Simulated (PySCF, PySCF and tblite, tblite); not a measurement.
# C₅H₁₁N: a path driven as ring inversion, and NMR exchange

How fast is ring inversion in C₅H₁₁N (`C1CCNCC1`), and when do the exchanging lines merge?

Programs: PySCF 2.14.0 with density-fitted response routines of our own, and tblite 0.8.0. All values are computed, except where a source is named. Atoms count from 0 throughout.

## 1. The starting structure

17 atoms, charge 0, multiplicity 1; geometry from: force field or distance geometry start.

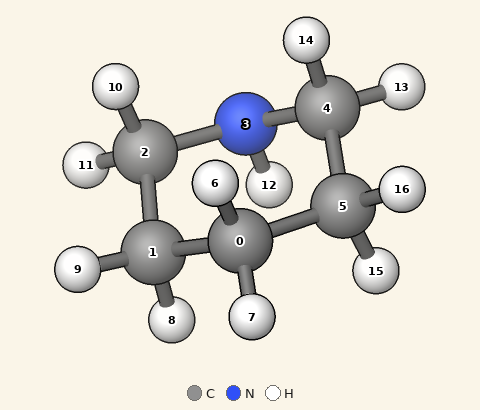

The starting geometry (carbon grey, nitrogen blue, hydrogen white), atoms numbered.

## 2. GFN2-xTB relaxation, start minimum

Job settings and geometry (Å):

```
{"job": {"xc": "GFN2-xTB", "basis": "xTB", "kind": "relax"}, "charge": 0, "multiplicity": 1}
C     -0.727600     1.078200    -0.313900
C     -1.373600    -0.274500    -0.042500
C     -0.393300    -1.419700    -0.358000
N      0.868200    -1.266700     0.343900
C      1.513300    -0.002300     0.031800
C      0.619500     1.192200     0.365600
H     -0.612800     1.212800    -1.399200
H     -1.391600     1.887200     0.037800
H     -1.653100    -0.339100     1.025400
H     -2.290200    -0.390300    -0.617600
H     -0.221500    -1.460900    -1.443400
H     -0.862200    -2.375900    -0.081900
H      0.682900    -1.301200     1.366200
H      2.458200     0.072500     0.580200
H      1.777300     0.025700    -1.037500
H      0.482100     1.247700     1.467600
H      1.117300     2.126400     0.065700
```

Command:

```sh
OMP_NUM_THREADS=1 python ens_run.py task.json out
```

The driver reads the study from task.json and runs its stages one after another.

Standard output:

```text
step      E/eV     max force
  0    -523.60010    0.890
  1    -523.62798    0.320
  2    -523.63432    0.239
  3    -523.64464    0.152
  4    -523.64677    0.114
  5    -523.64879    0.122
  6    -523.65018    0.103
  7    -523.65129    0.067
  8    -523.65194    0.068
  9    -523.65260    0.071
 10    -523.65341    0.080
 11    -523.65434    0.076
 12    -523.65513    0.074
 13    -523.65567    0.047
 14    -523.65604    0.046
 15    -523.65631    0.038
 16    -523.65650    0.034
 17    -523.65667    0.032
 18    -523.65688    0.041
 19    -523.65712    0.042
 20    -523.65733    0.032
 21    -523.65749    0.028
 22    -523.65766    0.031
 23    -523.65787    0.044
 24    -523.65811    0.039
 25    -523.65830    0.030
 26    -523.65841    0.027
 27    -523.65847    0.016
 28    -523.65851    0.013
 29    -523.65853    0.009
 30    -523.65854    0.010
 31    -523.65856    0.010
 32    -523.65857    0.010
 33    -523.65859    0.007
 34    -523.65860    0.006
 35    -523.65860    0.005
 36    -523.65861    0.007
 37    -523.65861    0.007
 38    -523.65862    0.007
 39    -523.65863    0.008
 40    -523.65863    0.005
 41    -523.65863    0.003
 42    -523.65863    0.003
```

Relaxing gained 0.059 eV and moved the atoms by 0.05 Å on average (rms).

## 3. Relaxed scan, ring torsion 2 driven

Job settings and geometry (Å):

```
{"job": {"xc": "GFN2-xTB", "basis": "xTB", "coordinate": [["t", [1, 2, 3, 4], 1.0]], "kind": "drive"}, "charge": 0, "multiplicity": 1}
C     -0.729660     1.080901    -0.338690
C     -1.377474    -0.264033    -0.013871
C     -0.404388    -1.400504    -0.350404
N      0.874392    -1.272892     0.324243
C      1.498838     0.004718     0.033636
C      0.609084     1.202590     0.387206
H     -0.562091     1.148721    -1.416479
H     -1.392604     1.899524    -0.049153
H     -1.622654    -0.302755     1.051346
H     -2.303216    -0.387363    -0.578518
H     -0.205380    -1.402857    -1.426823
H     -0.837669    -2.367097    -0.081329
H      0.731833    -1.354097     1.327948
H      2.443537     0.055601     0.580739
H      1.723031     0.020906    -1.037692
H      0.438168     1.218466     1.467392
H      1.109255     2.132200     0.110540
```

Standard output:

```text
point  coordinate     E/eV
  0    -43.100     -523.60437
  1    -29.500     -523.47474
  2    -15.400     -523.31892
  3     -0.900     -523.18980
  4     13.900     -523.13584
  5     28.500     -523.16140
  6     42.900     -523.23496
  7     56.800     -523.32009
```

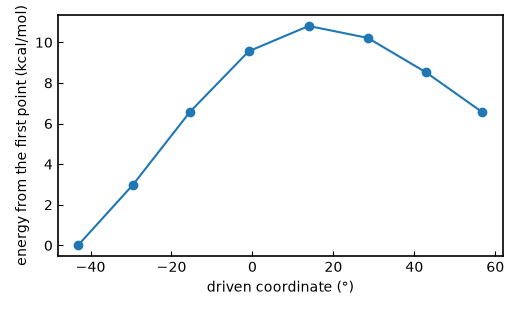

Energy along the scan.

## 4. Relaxed scan, ring torsion 5 driven

Job settings and geometry (Å):

```
{"job": {"xc": "GFN2-xTB", "basis": "xTB", "coordinate": [["t", [4, 5, 0, 1], 1.0]], "kind": "drive"}, "charge": 0, "multiplicity": 1}
C     -0.699158     1.104481    -0.421336
C     -1.456854    -0.202431    -0.177603
C     -0.458593    -1.351982     0.043403
N      0.800936    -1.002377    -0.583704
C      1.494465     0.052445     0.137895
C      0.508069     1.170062     0.506795
H     -0.349061     1.133924    -1.453240
H     -1.358762     1.957479    -0.255222
H     -2.098849    -0.105478     0.699803
H     -2.093526    -0.416486    -1.036358
H     -0.831596    -2.270943    -0.413559
H     -0.338625    -1.542039     1.125464
H      1.401312    -1.815136    -0.670069
H      1.986079    -0.317887     1.055300
H      2.274098     0.436560    -0.526945
H      0.169406     1.048304     1.537832
H      1.000702     2.139930     0.431427
```

Standard output:

```text
point  coordinate     E/eV
  0     52.500     -523.32890
  1     39.300     -523.24353
  2     25.700     -523.16127
  3     11.800     -523.12155
  4     -2.300     -523.15543
  5    -16.300     -523.28307
  6    -29.700     -523.42089
  7    -42.600     -523.54100
  8    -55.100     -523.59518
```

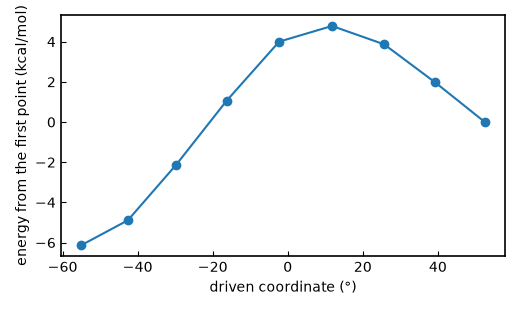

Energy along the scan.

## 5. Nudged elastic band, leg 1

Job settings and geometry (Å):

```
{"job": {"xc": "GFN2-xTB", "basis": "xTB", "kind": "neb"}, "charge": 0, "multiplicity": 1}
C     -0.729660     1.080901    -0.338690
C     -1.377474    -0.264033    -0.013871
C     -0.404388    -1.400504    -0.350404
N      0.874392    -1.272892     0.324243
C      1.498838     0.004718     0.033636
C      0.609084     1.202590     0.387206
H     -0.562091     1.148721    -1.416479
H     -1.392604     1.899524    -0.049153
H     -1.622654    -0.302755     1.051346
H     -2.303216    -0.387363    -0.578518
H     -0.205380    -1.402857    -1.426823
H     -0.837669    -2.367097    -0.081329
H      0.731833    -1.354097     1.327948
H      2.443537     0.055601     0.580739
H      1.723031     0.020906    -1.037692
H      0.438168     1.218466     1.467392
H      1.109255     2.132200     0.110540
```

Standard output:

```text
image   E - E0 / eV
  0       0.0000
  1       0.0946
  2       0.3168
  3       0.5117
  4       0.4961
  5       0.3676
  6       0.2887
```

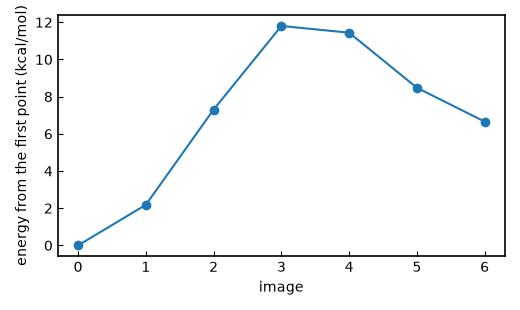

Energy along the band.

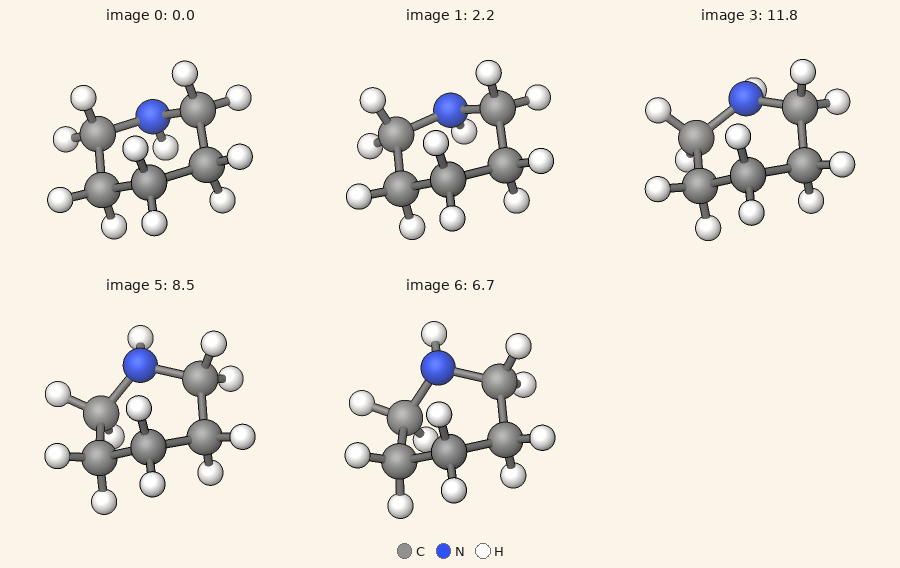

Images along the band, with energies in kcal/mol.

## 6. Saddle search, leg 1

Job settings and geometry (Å):

```
{"job": {"xc": "GFN2-xTB", "basis": "xTB", "kind": "saddle"}, "charge": 0, "multiplicity": 1}
C     -0.682651     1.110270    -0.423826
C     -1.418953    -0.182849    -0.103324
C     -0.506764    -1.423462    -0.148036
N      0.937063    -1.201431    -0.133075
C      1.522552     0.115975     0.057879
C      0.532144     1.193739     0.488336
H     -0.354597     1.110480    -1.465457
H     -1.349698     1.960867    -0.274480
H     -1.851882    -0.088327     0.895696
H     -2.243956    -0.325205    -0.803623
H     -0.722491    -1.989292    -1.065609
H     -0.786901    -2.070291     0.693802
H      1.386235    -1.893760     0.446040
H      2.335696     0.053101     0.787850
H      1.967847     0.426258    -0.900890
H      0.222106     1.033553     1.524287
H      1.014251     2.170375     0.424429
```

Standard output:

```text
step      E/eV     max force
  0    -523.14689   0.0728
  1    -523.13947   0.1079
  2    -523.13746   0.1965
  3    -523.13839   0.0566
  4    -523.13863   0.0588
  5    -523.13968   0.0317
  6    -523.14076   0.0256
  7    -523.14115   0.0684
  8    -523.14125   0.0075
  9    -523.14163   0.0233
 10    -523.14145   0.0041
lowest wavenumbers (cm-1): -244.6 43.9 312.2 417.3 445.9 526.1
```

Point group C1; 1 imaginary mode, 245i cm⁻¹, carried by N3, H12, C2, H11. Steps downhill from it reached both ends.

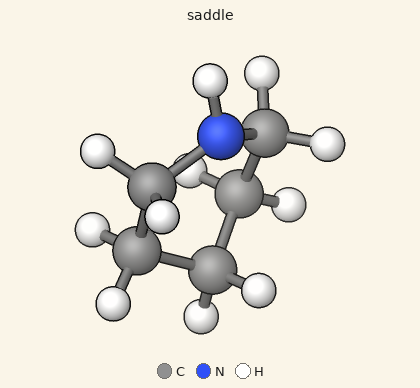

The saddle point.

## 7. Nudged elastic band, leg 2

Job settings and geometry (Å):

```
{"job": {"xc": "GFN2-xTB", "basis": "xTB", "kind": "neb"}, "charge": 0, "multiplicity": 1}
C     -0.699158     1.104481    -0.421336
C     -1.456854    -0.202431    -0.177603
C     -0.458593    -1.351982     0.043403
N      0.800936    -1.002377    -0.583704
C      1.494465     0.052445     0.137895
C      0.508069     1.170062     0.506795
H     -0.349061     1.133924    -1.453240
H     -1.358762     1.957479    -0.255222
H     -2.098849    -0.105478     0.699803
H     -2.093526    -0.416486    -1.036358
H     -0.831596    -2.270943    -0.413559
H     -0.338625    -1.542039     1.125464
H      1.401312    -1.815136    -0.670069
H      1.986079    -0.317887     1.055300
H      2.274098     0.436560    -0.526945
H      0.169406     1.048304     1.537832
H      1.000702     2.139930     0.431427
```

Standard output:

```text
image   E - E0 / eV
  0       0.0000
  1       0.0936
  2       0.2301
  3       0.2119
  4       0.0584
  5      -0.1308
  6      -0.2262
```

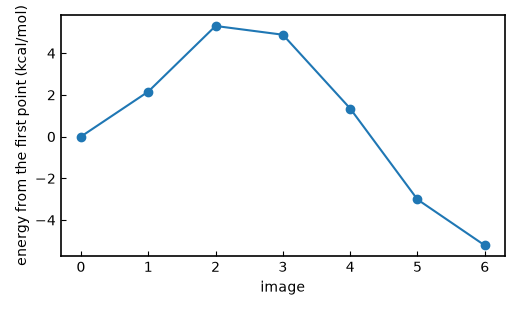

Energy along the band.

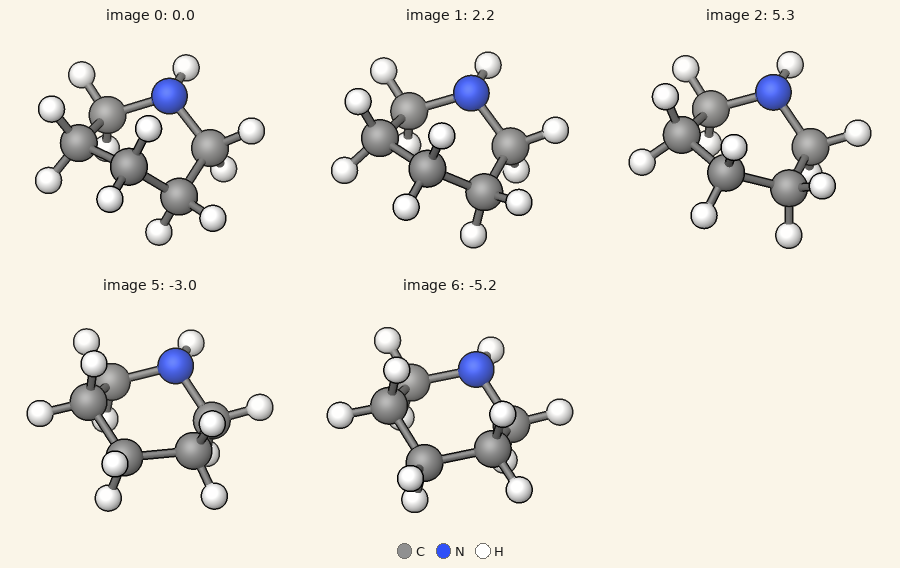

Images along the band, with energies in kcal/mol.

## 8. Saddle search, leg 2

Job settings and geometry (Å):

```
{"job": {"xc": "GFN2-xTB", "basis": "xTB", "kind": "saddle"}, "charge": 0, "multiplicity": 1}
C     -0.814478     1.141502    -0.214060
C     -1.437127    -0.267537    -0.268898
C     -0.435471    -1.390492     0.000312
N      0.841552    -1.027462    -0.576795
C      1.475933    -0.021454     0.247536
C      0.630603     1.263067     0.308023
H     -0.836188     1.550383    -1.223017
H     -1.447216     1.784564     0.400857
H     -2.257503    -0.352100     0.444746
H     -1.854647    -0.413209    -1.266140
H     -0.790173    -2.314691    -0.461568
H     -0.351878    -1.564865     1.089817
H      1.446072    -1.840137    -0.646135
H      1.631002    -0.395025     1.278863
H      2.459622     0.198308    -0.173248
H      0.616195     1.611821     1.341013
H      1.123702     2.037327    -0.281305
```

Standard output:

```text
step      E/eV     max force
  0    -523.13983   0.0536
  1    -523.12609   0.0917
  2    -523.12084   0.1794
  3    -523.12414   0.0361
  4    -523.12281   0.0546
  5    -523.12333   0.0493
  6    -523.12397   0.0330
  7    -523.12426   0.0377
  8    -523.12451   0.0187
  9    -523.12466   0.0233
 10    -523.12476   0.0137
 11    -523.12485   0.0132
 12    -523.12489   0.0075
 13    -523.12493   0.0141
 14    -523.12498   0.0139
 15    -523.12505   0.0263
 16    -523.12532   0.0503
 17    -523.12581   0.0313
 18    -523.12654   0.0671
 19    -523.12630   0.0164
 20    -523.12694   0.0310
 21    -523.12786   0.0172
 22    -523.12904   0.0528
 23    -523.12842   0.0063
 24    -523.12922   0.0172
 25    -523.13008   0.0217
 26    -523.13101   0.0116
 27    -523.13219   0.0377
 28    -523.13153   0.0054
 29    -523.13223   0.0124
 30    -523.13292   0.0145
 31    -523.13359   0.0081
 32    -523.13441   0.0256
 33    -523.13394   0.0042
 34    -523.13441   0.0087
 35    -523.13485   0.0100
 36    -523.13526   0.0054
 37    -523.13575   0.0161
 38    -523.13617   0.0190
 39    -523.13652   0.0200
 40    -523.13680   0.0203
 41    -523.13703   0.0104
 42    -523.13719   0.0337
 43    -523.13713   0.0036
lowest wavenumbers (cm-1): -235.3 36.6 312.0 435.1 443.6 610.5
```

Point group C1; 1 imaginary mode, 235i cm⁻¹, carried by C4, H14, H13, C5. It was not shown to link both ends.

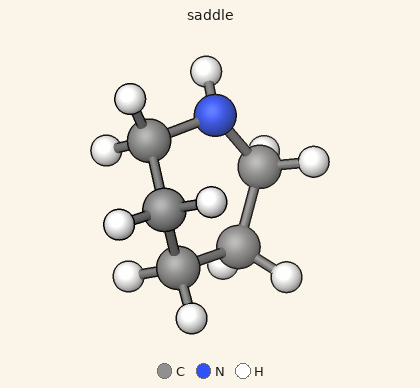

The saddle point.

## 9. Saddle search, leg 2

Job settings and geometry (Å):

```
{"job": {"xc": "GFN2-xTB", "basis": "xTB", "kind": "saddle"}, "charge": 0, "multiplicity": 1}
C     -0.829652     1.145935    -0.171531
C     -1.427773    -0.271158    -0.295069
C     -0.432885    -1.395220    -0.011557
N      0.854280    -1.033238    -0.565809
C      1.467160    -0.026455     0.273030
C      0.646039     1.273250     0.267711
H     -0.922789     1.625599    -1.146151
H     -1.439684     1.725714     0.522740
H     -2.277430    -0.382544     0.380833
H     -1.800090    -0.398773    -1.312060
H     -0.782280    -2.317163    -0.481887
H     -0.366711    -1.571711     1.078837
H      1.459933    -1.845642    -0.623700
H      1.563288    -0.388396     1.315427
H      2.473899     0.173379    -0.102156
H      0.687500     1.698554     1.272148
H      1.127195     1.987868    -0.400805
```

Standard output:

```text
step      E/eV     max force
  0    -523.12155   0.0436
  1    -523.12215   0.0711
  2    -523.12246   0.1078
  3    -523.12331   0.0082
  4    -523.12344   0.0149
  5    -523.12404   0.0567
  6    -523.12376   0.0107
  7    -523.12409   0.0286
  8    -523.12393   0.0036
lowest wavenumbers (cm-1): -226.9 33.5 329.0 436.1 452.3 646.0
```

Point group C1; 1 imaginary mode, 227i cm⁻¹, carried by C0, C5, H6, H7. Steps downhill from it reached both ends.

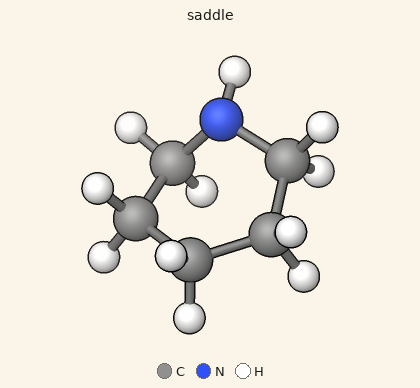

The saddle point.

## 10. Shieldings, start: PBE0/pcSseg-1

Job settings and geometry (Å):

```
{"job": {"kind": "nmr", "xc": "PBE0", "basis": "pcSseg-1", "pop": false}, "charge": 0, "multiplicity": 1}
C     -0.729660     1.080901    -0.338690
C     -1.377474    -0.264033    -0.013871
C     -0.404388    -1.400504    -0.350404
N      0.874392    -1.272892     0.324243
C      1.498838     0.004718     0.033636
C      0.609084     1.202590     0.387206
H     -0.562091     1.148721    -1.416479
H     -1.392604     1.899524    -0.049153
H     -1.622654    -0.302755     1.051346
H     -2.303216    -0.387363    -0.578518
H     -0.205380    -1.402857    -1.426823
H     -0.837669    -2.367097    -0.081329
H      0.731833    -1.354097     1.327948
H      2.443537     0.055601     0.580739
H      1.723031     0.020906    -1.037692
H      0.438168     1.218466     1.467392
H      1.109255     2.132200     0.110540
```

Standard output:

```text
coarse grid: 13312 points
cycle   1  E = -251.4884589221  dE =  6.421e-01  |g| = 3.954e-01  |ddm| = 3.494e+00
cycle   2  E = -251.4807492016  dE =  7.710e-03  |g| = 4.519e-01  |ddm| = 8.360e-01
cycle   3  E = -251.5306193428  dE = -4.987e-02  |g| = 5.238e-02  |ddm| = 4.545e-01
cycle   4  E = -251.5311340124  dE = -5.147e-04  |g| = 1.166e-02  |ddm| = 5.206e-02
cycle   5  E = -251.5311521785  dE = -1.817e-05  |g| = 7.592e-03  |ddm| = 1.704e-02
cycle   6  E = -251.5311645867  dE = -1.241e-05  |g| = 6.053e-04  |ddm| = 6.481e-03
cycle   7  E = -251.5311646610  dE = -7.423e-08  |g| = 2.253e-04  |ddm| = 6.357e-04
final grid: 126128 points
cycle   8  E = -251.5670961146  dE = -4.387e-05  |g| = 8.625e-03  |ddm| = 3.024e-02
cycle   9  E = -251.5670870282  dE =  9.086e-06  |g| = 1.066e-02  |ddm| = 1.705e-02
cycle  10  E = -251.5671151594  dE = -2.813e-05  |g| = 5.168e-04  |ddm| = 9.362e-03
cycle  11  E = -251.5671152132  dE = -5.385e-08  |g| = 1.181e-04  |ddm| = 5.948e-04
cycle  12  E = -251.5671152150  dE = -1.795e-09  |g| = 7.387e-05  |ddm| = 1.406e-04
cycle  13  E = -251.5671152161  dE = -1.099e-09  |g| = 4.439e-06  |ddm| = 6.047e-05
cycle  14  E = -251.5671152161  dE = -4.150e-12  |g| = 2.226e-06  |ddm| = 6.212e-06
converged SCF energy = -251.5671152161

GIAO shielding tensors (ppm)
atom      isotropic    diamagn.    paramagn.     s11        s22        s33       span
  0 C      157.529     246.870     -89.341    152.618    156.917    163.053     10.435
  1 C      153.745     248.456     -94.711    140.446    155.243    165.544     25.098
  2 C      134.892     244.515    -109.623    120.716    130.851    153.110     32.394
  3 N      207.174     319.943    -112.770    182.456    183.393    255.672     73.216
  4 C      134.897     244.512    -109.615    120.728    130.853    153.111     32.383
  5 C      153.752     248.455     -94.703    140.446    155.252    165.557     25.111
  6 H       30.268      30.962      -0.694     27.099     28.255     35.452      8.353
  7 H       29.821      30.033      -0.211     25.158     27.599     36.707     11.549
  8 H       30.619      31.342      -0.723     27.438     28.658     35.761      8.324
  9 H       30.232      30.210       0.021     26.298     27.744     36.653     10.354
 10 H       29.113      29.920      -0.807     24.736     28.274     34.328      9.591
 11 H       28.580      29.103      -0.523     23.549     27.511     34.681     11.132
 12 H       31.755      33.202      -1.447     25.095     30.509     39.661     14.566
 13 H       28.581      29.104      -0.523     23.551     27.511     34.682     11.131
 14 H       29.113      29.919      -0.806     24.738     28.273     34.329      9.591
 15 H       30.620      31.343      -0.723     27.439     28.658     35.763      8.324
 16 H       30.233      30.212       0.021     26.299     27.745     36.654     10.355
```

It took 15 s on 1 thread of Intel Xeon 6975P-C, shared host; peak memory 0.84 GiB.

Key values: HOMO -6.12 eV, LUMO 1.46 eV; dipole 1.19 D.

[end of part 1 of 3]
